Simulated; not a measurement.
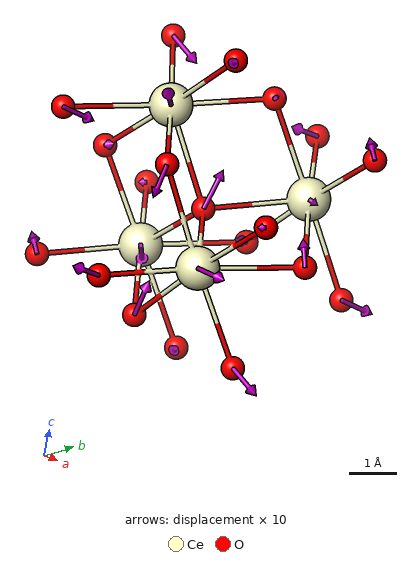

A relaxation of solid CeO₂ (a generated structure, set up in P1). The starting structure is drawn; purple arrows show the displacements, 10 times their true length.

A ball-and-stick model of the atoms within 4.2 Å of the atom that moves most (axes of the cell of the calculation, reduced to other axes), seen slightly off an axis. Lengths and directions refer to the drawn axes.

The calculation used DFT PBE+U, scalar-relativistic, plane waves, PAW. Settings: plane-wave cutoff 420 eV; k-point mesh 2 × 2 × 2; occupations gaussian; smearing width 0.02 eV; U Ce 4.5, O 5.0 eV; no spin polarisation; atoms relaxed in a fixed cell; force threshold 0.03 eV/Å; at most 25 steps.

Question: What happened in the run?

Answer: An O atom moves most: 0.098 Å roughly along [−1 1 1]. Largest moves by element: O 0.098 Å, Ce 0.090 Å. The lattice vectors keep their values. Among the contacts that change: Ce–O 2.247 → 2.376 Å, Ce–O 2.492 → 2.377 Å, Ce–O 2.270 → 2.376 Å, Ce–O 2.452 → 2.376 Å. Among the angles between lasting bonds that change: Ce–O–Ce 105.0° → 109.4°, Ce–O–Ce 106.8° → 109.5°, Ce–O–Ce 111.8° → 109.5°. The space group (tolerance 0.01 Å) goes from P1 (No. 1) to Fm-3m (No. 225). Over 2 accepted moves (3 points after the start) the energy falls by 38.3 meV per atom. Largest force component: 2.9 eV/Å at the start, 0.0014 eV/Å at the end. The line search rejected the trial step at point 1 of the run.

Run time: the PBE+U relaxation behind this (24 atoms in its input) needed 66 s on 8 threads of Arm Neoverse N1, with a peak memory of 2.3 GiB. Launch command: `dft run input.yaml --threads 8 --pin off --max-ram 14336MiB --backend cpu --events-out ev --progress --plain --runs-dir out`. The host was shared, and the program was a development build.
